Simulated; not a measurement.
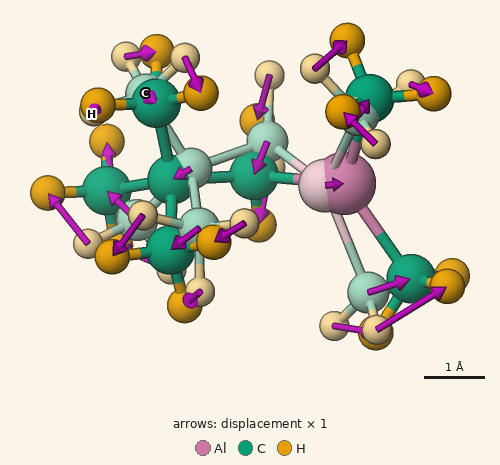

This is a relaxation of C₇H₁₇Al (started from a transition state, displaced along its imaginary mode). The starting structure is drawn faded, the final one solid; purple arrows show the displacements, at their true length. The two geometries are superimposed by the best rigid fit.

The picture is a ball-and-stick view, seen at a tilt.

Computed with RKS PBE0-D4/def2-TZVP. Settings: force threshold 0.005 eV/Å; at most 200 steps.

> Atoms of which element are displaced furthest, and by how much?

Hydrogen: up to 1.42 Å, against 0.80 Å for carbon.

> What happened in the run?

The largest move after the best rigid fit is that of an H atom, 1.42 Å. Largest moves by element: H 1.42 Å, C 0.80 Å, Al 0.33 Å. Some distances before and after: Al–C 2.367 → 3.160 Å, Al–H 2.203 → 2.703 Å, Al–C 1.818 → 1.974 Å, C–C 1.670 → 1.528 Å. Bond angles that change, for instance: Al–C–C 87.2° → 114.0°, C–C–H 126.7° → 111.4°, Al–C–H 120.2° → 107.5°. Among other motions, groups turn about Al–C by about 55°, C–C by about 45°, C–C by about 25°. After 43 accepted moves (48 points after the start) the energy has fallen by 1.047 eV. Largest force component: 2.8 eV/Å at the start, 0.0038 eV/Å at the end. The line search rejected the trial steps at points 15, 20, 29, 31, 39 of the run, counted from 0. The forces were under the threshold at step 24 (counted from 0), but the run went on from there. The run took about 210 s of wall time on a shared GPU.

Hardware used: one NVIDIA H100 GPU, with 5 threads of AMD EPYC 7R13. The host and GPU were shared with other jobs. The program was a development build.
